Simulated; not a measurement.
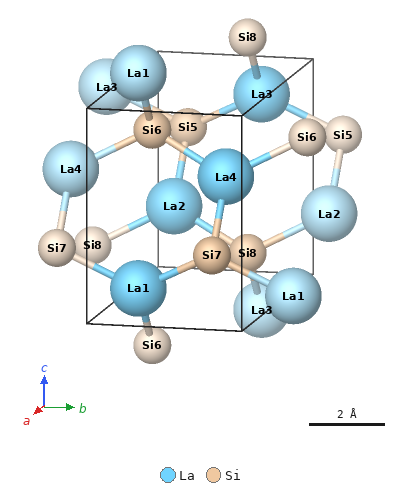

Fig. 1: The input geometry (ball-and-stick view of the cell of the calculation, seen slightly off an axis; neighbours outside the cell are drawn fainter; atoms are numbered from 1 in the order of the input). An atom can appear more than once, as a periodic image.

# Geometry relaxation, with input and output: LaSi (part 1 of 3)

LaSi (8 atoms in the cell), computed with DFT PBEsol, scalar-relativistic, plane waves, PAW, no spin polarisation.

The structure was built on a prototype by a generator; it need not be a known phase. Figures and captions count atoms from 1; the log counts them from 0 in places.

Input file
```yaml
crystal:
  lattice:
    - [7.9844729012, 0.0, 0.0]
    - [0.0, 4.2806655444, 0.0]
    - [0.0, 0.0, 5.8891844711]
  atoms:
    - { symbol: La, position: [0.82, 0.25, 0.125] }
    - { symbol: La, position: [0.32, 0.25, 0.375] }
    - { symbol: La, position: [0.18, 0.75, 0.875] }
    - { symbol: La, position: [0.68, 0.75, 0.625] }
    - { symbol: Si, position: [0.125, 0.25, 0.69] }
    - { symbol: Si, position: [0.625, 0.25, 0.81] }
    - { symbol: Si, position: [0.875, 0.75, 0.31] }
    - { symbol: Si, position: [0.375, 0.75, 0.19] }
basis:
  ecutwfc: 420
kpoints:
  mp_grid: { grid: [4, 6, 4] }
hamiltonian:
  xc: pbesol
scf:
  occupations: { method: gaussian, width: 0.1 }
output:
  forces: true
  stress: true
  eigenvalues: true
relax:
  adjacent_minimum: "off"
  f_tol: 0.05
  max_steps: 80
  cell: { stress_tol: 0.5 }
```

Hardware: 4 threads of Arm Neoverse V2, 24 GiB of memory available, shared host.

Launch command:
```bash
dft run input.yaml --threads 4 --pin off --max-ram 10240MiB --backend cpu --events-out ev --progress --plain --runs-dir out
```

The program's output
```
Engine: dft, aarch64-unknown-linux-gnu
Pseudopotentials: kind: paw
Pseudopotential: La, paw, valence charge 11, recommended cutoff 420 eV (normal), La.paw
Pseudopotential: Si, paw, valence charge 4, recommended cutoff 420 eV (normal), Si.paw
Functional definition: PBEsol
  exchange = pbesol_x
  correlation = pbesol_c
Crystal: 8 atoms, lattice volume = 201.286 Å³
Basis set: ecut = 420 eV, 3915 PW (Γ), exchange–correlation on 108×60×80 points (8 copies of the dense FFT grid, shifted against one another)
Bands: 38, of which v1, the nominal top of the filled ones, is band 30 counted from 1 (29 counted from 0)
Symmetry: 8 space group operations
Space group: Pnma (ITA 62), of the structure as read, at distance tolerance 5.9e-5 Å
k-points: 36 of 96
Non-local potential: La, projectors of the file, l = 0: 3, l = 1: 2, l = 2: 2, l = 3: 3
Non-local potential: Si, projectors of the file, l = 0: 2, l = 1: 2, l = 2: 2
PAW form: soft (Blöchl's): semilocal exchange-correlation on the pseudo side does not see the compensation charge
PAW frozen core: La, regenerated for the run's functional, and the local potential with it (the file was generated under x = pbe(κ = 0.804, μ = 0.2195149727645171), c = pbe(β = 0.06672455060314922))
PAW frozen core: Si, regenerated for the run's functional, and the local potential with it (the file was generated under x = pbe(κ = 0.804, μ = 0.2195149727645171), c = pbe(β = 0.06672455060314922))
PAW one-centre angular grid: La, 590 points (default); XC on 64 Gauss nodes
PAW one-centre angular grid: Si, 110 points (default); XC on 64 Gauss nodes
Initial density: superposition of atomic densities (neutral atoms: chi_scale 0, normalization atom), corrected by the library's trained network
Initial wavefunctions: pseudopotential atomic-orbital guess
Functional: x = pbesol(κ = 0.804, μ = 0.12345679012345678), c = pbesol(β = 0.046)
SCF iter   1: F=—  HF=-27120.262459 eV  |F-HF|=—  |Δ(HF+E_count)|=         —  Δρ=4.80e-3  dr2=4.22e-2  ethr=1.77e-3  ⟨swp⟩=7.6  Hψ=7656  notcnv=0
preconditioner: auto → Kerker (q_TF=auto, 2.230 Å⁻¹)  [metal: Δε(μ)=0.046 eV  Ē_g=10.075 eV  σ=0.100 eV  W_gap=0.24  n_scr=38 (ndim 8)  ℏωp=18.9 eV  f_vac=0.000  D(μ)=4.00/eV (n_scr^D=20)]
SCF iter   2: F=—  HF=-27120.257416 eV  |F-HF|=—  |Δ(HF+E_count)|=   5.04e-3  Δρ=2.80e-3  dr2=1.58e-2  ethr=7.03e-5  ⟨swp⟩=2.1  Hψ=2198  notcnv=0  defer=4
SCF iter   3: F=—  HF=-27120.255134 eV  |F-HF|=—  |Δ(HF+E_count)|=   2.28e-3  Δρ=4.28e-4  dr2=3.54e-4  ethr=2.63e-5  ⟨swp⟩=2.0  Hψ=1799  notcnv=0  defer=4
SCF iter   4: F=—  HF=-27120.255156 eV  |F-HF|=—  |Δ(HF+E_count)|=   2.20e-5  Δρ=1.89e-4  dr2=8.79e-5  ethr=5.91e-7  ⟨swp⟩=2.4  Hψ=2343  notcnv=0  defer=4
SCF iter   5: F=—  HF=-27120.255118 eV  |F-HF|=—  |Δ(HF+E_count)|=   3.85e-5  Δρ=3.54e-5  dr2=3.86e-6  ethr=1.46e-7  ⟨swp⟩=2.2  Hψ=2068  notcnv=0  defer=4
SCF iter   6: F=—  HF=-27120.255118 eV  |F-HF|=—  |Δ(HF+E_count)|=   1.70e-7  Δρ=8.10e-6  dr2=1.95e-7  ethr=6.43e-9  ⟨swp⟩=2.5  Hψ=2207  notcnv=0  defer=4
SCF iter   7: F=-27120.255118 eV  HF=-27120.255118 eV  |F-HF|=2.77e-9  |Δ(HF+E_count)|=   1.13e-8  Δρ=1.88e-6  dr2=1.00e-8  ethr=1.67e-10  ⟨swp⟩=12.6  Hψ=6580  notcnv=0
SCF 1 converged in 7 iterations: F = -27120.255118 eV  dr2 = 1.00e-8
  greatest PAW one-centre occupation: 0.971 electrons in one spin orbital (limit 2), on the La atom at site 3 (counted from 0), in its partial waves of l = 0
relax step   1: F+E_penalty+E_count = -27120.25511782 eV  Δ(F+E_penalty+E_count) = +0.000e0 eV  max|allowed force component| = 5.099e0 eV/Å  Δτ_max = 0.0000 Å  P = +27.795 GPa  Ω = 201.286 Å³  (7 SCF iters, dr2 threshold 1.00e-7 eV, accepted)
Crystal: 8 atoms, lattice volume = 218.494 Å³
Basis set: ecut = 420 eV, 4321 PW (Γ), exchange–correlation on 108×60×80 points (8 copies of the dense FFT grid, shifted against one another)
Initial density: handed on by an earlier stage of this run
Initial wavefunctions: those handed on with the density
iter 1 solved again at ethr=8.73e-4 eV; its pass at ethr=3.10e-3 eV (dr2=5.24e-1 eV) is discarded
SCF iter   1: F=—  HF=-27126.086868 eV  |F-HF|=—  |Δ(HF+E_count)|=         —  Δρ=1.06e-2  dr2=5.28e-1  ethr=8.73e-4  ⟨swp⟩=1.0  Hψ=9140  notcnv=0
preconditioner: auto → Kerker (q_TF=auto, 2.200 Å⁻¹)  [metal: Δε(μ)=0.058 eV  Ē_g=10.036 eV  σ=0.100 eV  W_gap=0.31  n_scr=38 (ndim 8)  ℏωp=18.1 eV  f_vac=0.000  D(μ)=5.80/eV (n_scr^D=38)]
SCF iter   2: F=—  HF=-27125.972298 eV  |F-HF|=—  |Δ(HF+E_count)|=   1.15e-1  Δρ=6.44e-3  dr2=2.03e-1  ethr=8.73e-4  ⟨swp⟩=1.0  Hψ=1370  notcnv=0
SCF iter   3: F=—  HF=-27125.915020 eV  |F-HF|=—  |Δ(HF+E_count)|=   5.73e-2  Δρ=1.15e-3  dr2=2.90e-3  ethr=3.38e-4  ⟨swp⟩=2.7  Hψ=2195  notcnv=0
SCF iter   4: F=—  HF=-27125.915173 eV  |F-HF|=—  |Δ(HF+E_count)|=   1.53e-4  Δρ=3.11e-4  dr2=5.86e-4  ethr=4.83e-6  ⟨swp⟩=2.2  Hψ=2404  notcnv=0
SCF iter   5: F=—  HF=-27125.914811 eV  |F-HF|=—  |Δ(HF+E_count)|=   3.62e-4  Δρ=7.51e-5  dr2=1.94e-5  ethr=9.77e-7  ⟨swp⟩=2.3  Hψ=2067  notcnv=0
SCF iter   6: F=-27125.914812 eV  HF=-27125.914812 eV  |F-HF|=3.26e-8  |Δ(HF+E_count)|=   7.18e-7  Δρ=1.40e-5  dr2=6.46e-7  ethr=1.33e-9  ⟨swp⟩=8.7  Hψ=8909  notcnv=0
SCF 2 converged in 6 iterations: F = -27125.914812 eV  dr2 = 6.46e-7
  greatest PAW one-centre occupation: 0.972 electrons in one spin orbital (limit 2), on the La atom at site 3 (counted from 0), in its partial waves of l = 0
relax step   2: F+E_penalty+E_count = -27125.91481189 eV  Δ(F+E_penalty+E_count) = -5.660e0 eV  max|allowed force component| = 3.673e0 eV/Å  Δτ_max = 0.1504 Å  P = +14.354 GPa  Ω = 218.494 Å³  energy of the carried Pulay correction = -1.545e-3 eV  (6 SCF iters, dr2 threshold 8.00e-7 eV, accepted)
Crystal: 8 atoms, lattice volume = 227.964 Å³
Basis set: ecut = 420 eV, 4465 PW (Γ), exchange–correlation on 108×60×80 points (8 copies of the dense FFT grid, shifted against one another)
iter 1 solved again at ethr=6.08e-4 eV; its pass at ethr=3.10e-3 eV (dr2=3.65e-1 eV) is discarded
SCF iter   1: F=—  HF=-27129.477131 eV  |F-HF|=—  |Δ(HF+E_count)|=         —  Δρ=8.93e-3  dr2=3.68e-1  ethr=6.08e-4  ⟨swp⟩=1.0  Hψ=9366  notcnv=0
preconditioner: auto → Kerker (q_TF=auto, 2.184 Å⁻¹)  [metal: Δε(μ)=0.009 eV  Ē_g=10.028 eV  σ=0.100 eV  W_gap=0.05  n_scr=38 (ndim 8)  ℏωp=17.7 eV  f_vac=0.000  D(μ)=5.45/eV (n_scr^D=38)]
SCF iter   2: F=—  HF=-27129.403593 eV  |F-HF|=—  |Δ(HF+E_count)|=   7.35e-2  Δρ=5.51e-3  dr2=1.42e-1  ethr=6.08e-4  ⟨swp⟩=2.5  Hψ=1618  notcnv=0
SCF iter   3: F=—  HF=-27129.365671 eV  |F-HF|=—  |Δ(HF+E_count)|=   3.79e-2  Δρ=9.36e-4  dr2=2.28e-3  ethr=2.36e-4  ⟨swp⟩=2.0  Hψ=1894  notcnv=0
SCF iter   4: F=—  HF=-27129.365576 eV  |F-HF|=—  |Δ(HF+E_count)|=   9.51e-5  Δρ=2.85e-4  dr2=3.41e-4  ethr=3.80e-6  ⟨swp⟩=2.6  Hψ=2462  notcnv=0
SCF iter   5: F=—  HF=-27129.365144 eV  |F-HF|=—  |Δ(HF+E_count)|=   4.32e-4  Δρ=7.39e-5  dr2=1.70e-5  ethr=5.68e-7  ⟨swp⟩=2.2  Hψ=2218  notcnv=0
SCF iter   6: F=—  HF=-27129.365144 eV  |F-HF|=—  |Δ(HF+E_count)|=   4.48e-7  Δρ=1.74e-5  dr2=1.10e-6  ethr=2.83e-8  ⟨swp⟩=2.8  Hψ=2313  notcnv=0
SCF iter   7: F=-27129.365144 eV  HF=-27129.365144 eV  |F-HF|=1.59e-8  |Δ(HF+E_count)|=   1.17e-7  Δρ=3.66e-6  dr2=5.21e-8  ethr=1.33e-9  ⟨swp⟩=11.3  Hψ=8571  notcnv=0
SCF 3 converged in 7 iterations: F = -27129.365144 eV  dr2 = 5.21e-8
relax step   3: F+E_penalty+E_count = -27129.36514446 eV  Δ(F+E_penalty+E_count) = -3.450e0 eV  max|allowed force component| = 2.826e0 eV/Å  Δτ_max = 0.1947 Å  P = +6.251 GPa  Ω = 227.964 Å³  energy of the carried Pulay correction = -2.342e-3 eV  (7 SCF iters, dr2 threshold 8.00e-7 eV, accepted)
Crystal: 8 atoms, lattice volume = 231.117 Å³
Basis set: ecut = 420 eV, 4501 PW (Γ), exchange–correlation on 108×60×80 points (8 copies of the dense FFT grid, shifted against one another)
iter 1 solved again at ethr=3.35e-4 eV; its pass at ethr=3.10e-3 eV (dr2=2.01e-1 eV) is discarded
SCF iter   1: F=—  HF=-27131.546282 eV  |F-HF|=—  |Δ(HF+E_count)|=         —  Δρ=7.10e-3  dr2=2.06e-1  ethr=3.35e-4  ⟨swp⟩=1.1  Hψ=8799  notcnv=0
preconditioner: auto → Kerker (q_TF=auto, 2.179 Å⁻¹)  [metal: Δε(μ)=0.018 eV  Ē_g=10.071 eV  σ=0.100 eV  W_gap=0.10  n_scr=38 (ndim 8)  ℏωp=17.6 eV  f_vac=0.000  D(μ)=7.63/eV (n_scr^D=52)]
SCF iter   2: F=—  HF=-27131.507323 eV  |F-HF|=—  |Δ(HF+E_count)|=   3.90e-2  Δρ=4.43e-3  dr2=7.92e-2  ethr=3.35e-4  ⟨swp⟩=3.1  Hψ=1716  notcnv=0
SCF iter   3: F=—  HF=-27131.487569 eV  |F-HF|=—  |Δ(HF+E_count)|=   1.98e-2  Δρ=6.89e-4  dr2=1.45e-3  ethr=1.32e-4  ⟨swp⟩=2.0  Hψ=1906  notcnv=0
SCF iter   4: F=—  HF=-27131.487470 eV  |F-HF|=—  |Δ(HF+E_count)|=   9.94e-5  Δρ=2.05e-4  dr2=1.56e-4  ethr=2.42e-6  ⟨swp⟩=2.5  Hψ=2447  notcnv=0
SCF iter   5: F=—  HF=-27131.487284 eV  |F-HF|=—  |Δ(HF+E_count)|=   1.86e-4  Δρ=4.61e-5  dr2=6.09e-6  ethr=2.60e-7  ⟨swp⟩=2.2  Hψ=2244  notcnv=0
SCF iter   6: F=-27131.487284 eV  HF=-27131.487284 eV  |F-HF|=4.02e-8  |Δ(HF+E_count)|=   8.81e-7  Δρ=1.16e-5  dr2=5.32e-7  ethr=1.33e-9  ⟨swp⟩=12.1  Hψ=9000  notcnv=0
SCF 4 converged in 6 iterations: F = -27131.487284 eV  dr2 = 5.32e-7
  greatest PAW one-centre occupation: 0.973 electrons in one spin orbital (limit 2), on the La atom at site 3 (counted from 0), in its partial waves of l = 0
relax step   4: F+E_penalty+E_count = -27131.48728446 eV  Δ(F+E_penalty+E_count) = -2.122e0 eV  max|allowed force component| = 2.077e0 eV/Å  Δτ_max = 0.1949 Å  P = +1.051 GPa  Ω = 231.117 Å³  energy of the carried Pulay correction = -2.600e-3 eV  (6 SCF iters, dr2 threshold 8.00e-7 eV, accepted)
Crystal: 8 atoms, lattice volume = 220.391 Å³
Basis set: ecut = 420 eV, 4343 PW (Γ), exchange–correlation on 108×60×80 points (8 copies of the dense FFT grid, shifted against one another)
iter 1 solved again at ethr=4.98e-4 eV; its pass at ethr=3.10e-3 eV (dr2=2.99e-1 eV) is discarded
SCF iter   1: F=—  HF=-27133.362014 eV  |F-HF|=—  |Δ(HF+E_count)|=         —  Δρ=1.06e-2  dr2=3.09e-1  ethr=4.98e-4  ⟨swp⟩=1.0  Hψ=9213  notcnv=0
preconditioner: auto → Kerker (q_TF=auto, 2.196 Å⁻¹)  [metal: Δε(μ)=0.035 eV  Ē_g=10.106 eV  σ=0.100 eV  W_gap=0.20  n_scr=38 (ndim 8)  ℏωp=18.0 eV  f_vac=0.000  D(μ)=11.96/eV (n_scr^D=114)]
SCF iter   2: F=—  HF=-27133.301278 eV  |F-HF|=—  |Δ(HF+E_count)|=   6.07e-2  Δρ=6.13e-3  dr2=1.12e-1  ethr=4.98e-4  ⟨swp⟩=3.5  Hψ=1787  notcnv=0
SCF iter   3: F=—  HF=-27133.272787 eV  |F-HF|=—  |Δ(HF+E_count)|=   2.85e-2  Δρ=8.74e-4  dr2=1.70e-3  ethr=1.87e-4  ⟨swp⟩=2.4  Hψ=2273  notcnv=0
SCF iter   4: F=—  HF=-27133.272716 eV  |F-HF|=—  |Δ(HF+E_count)|=   7.16e-5  Δρ=2.35e-4  dr2=1.63e-4  ethr=2.83e-6  ⟨swp⟩=2.3  Hψ=2218  notcnv=0
SCF iter   5: F=—  HF=-27133.272340 eV  |F-HF|=—  |Δ(HF+E_count)|=   3.76e-4  Δρ=3.97e-5  dr2=4.30e-6  ethr=2.72e-7  ⟨swp⟩=2.4  Hψ=2157  notcnv=0
SCF iter   6: F=-27133.272341 eV  HF=-27133.272341 eV  |F-HF|=4.45e-9  |Δ(HF+E_count)|=   4.08e-7  Δρ=1.06e-5  dr2=2.97e-7  ethr=1.33e-9  ⟨swp⟩=11.6  Hψ=9077  notcnv=0
SCF 5 converged in 6 iterations: F = -27133.272341 eV  dr2 = 2.97e-7
relax step   5: F+E_penalty+E_count = -27133.27234066 eV  Δ(F+E_penalty+E_count) = -1.785e0 eV  max|allowed force component| = 1.890e0 eV/Å  Δτ_max = 0.2000 Å  P = -0.473 GPa  Ω = 220.391 Å³  energy of the carried Pulay correction = -1.707e-3 eV  (6 SCF iters, dr2 threshold 8.00e-7 eV, accepted)
Crystal: 8 atoms, lattice volume = 213.808 Å³
Basis set: ecut = 420 eV, 4171 PW (Γ), exchange–correlation on 108×60×80 points (8 copies of the dense FFT grid, shifted against one another)
iter 1 solved again at ethr=2.98e-4 eV; its pass at ethr=3.10e-3 eV (dr2=1.79e-1 eV) is discarded
SCF iter   1: F=—  HF=-27134.694233 eV  |F-HF|=—  |Δ(HF+E_count)|=         —  Δρ=7.42e-3  dr2=1.85e-1  ethr=2.98e-4  ⟨swp⟩=1.1  Hψ=8976  notcnv=0
preconditioner: auto → Kerker (q_TF=auto, 2.208 Å⁻¹)  [metal: Δε(μ)=0.038 eV  Ē_g=10.133 eV  σ=0.100 eV  W_gap=0.20  n_scr=38 (ndim 8)  ℏωp=18.3 eV  f_vac=0.000  D(μ)=9.90/eV (n_scr^D=82)]
SCF iter   2: F=—  HF=-27134.659112 eV  |F-HF|=—  |Δ(HF+E_count)|=   3.51e-2  Δρ=4.54e-3  dr2=6.97e-2  ethr=2.98e-4  ⟨swp⟩=2.8  Hψ=1683  notcnv=0
SCF iter   3: F=—  HF=-27134.641414 eV  |F-HF|=—  |Δ(HF+E_count)|=   1.77e-2  Δρ=6.61e-4  dr2=8.15e-4  ethr=1.16e-4  ⟨swp⟩=2.1  Hψ=2014  notcnv=0
SCF iter   4: F=—  HF=-27134.641436 eV  |F-HF|=—  |Δ(HF+E_count)|=   2.24e-5  Δρ=1.94e-4  dr2=8.13e-5  ethr=1.36e-6  ⟨swp⟩=2.5  Hψ=2379  notcnv=0
SCF iter   5: F=—  HF=-27134.641135 eV  |F-HF|=—  |Δ(HF+E_count)|=   3.01e-4  Δρ=2.60e-5  dr2=1.61e-6  ethr=1.35e-7  ⟨swp⟩=2.1  Hψ=1897  notcnv=0
SCF iter   6: F=-27134.641135 eV  HF=-27134.641135 eV  |F-HF|=1.20e-8  |Δ(HF+E_count)|=   1.29e-7  Δρ=6.40e-6  dr2=1.14e-7  ethr=1.33e-9  ⟨swp⟩=11.8  Hψ=8167  notcnv=0
the search or the solves at the SCF's close seem to have found levels that the self-consistency loop had missed (the run counts 1). By its estimate they hold under 1e-12 electrons; where the run keeps them, the occupations were computed again with them
SCF 6 converged in 6 iterations: F = -27134.641135 eV  dr2 = 1.14e-7
relax step   6: F+E_penalty+E_count = -27134.64113536 eV  Δ(F+E_penalty+E_count) = -1.369e0 eV  max|allowed force component| = 1.332e0 eV/Å  Δτ_max = 0.1948 Å  P = -1.544 GPa  Ω = 213.808 Å³  energy of the carried Pulay correction = -1.137e-3 eV  (6 SCF iters, dr2 threshold 8.00e-7 eV, accepted)
Crystal: 8 atoms, lattice volume = 208.033 Å³
Basis set: ecut = 420 eV, 4071 PW (Γ), exchange–correlation on 108×60×80 points (8 copies of the dense FFT grid, shifted against one another)
iter 1 solved again at ethr=2.27e-4 eV; its pass at ethr=3.10e-3 eV (dr2=1.36e-1 eV) is discarded
```
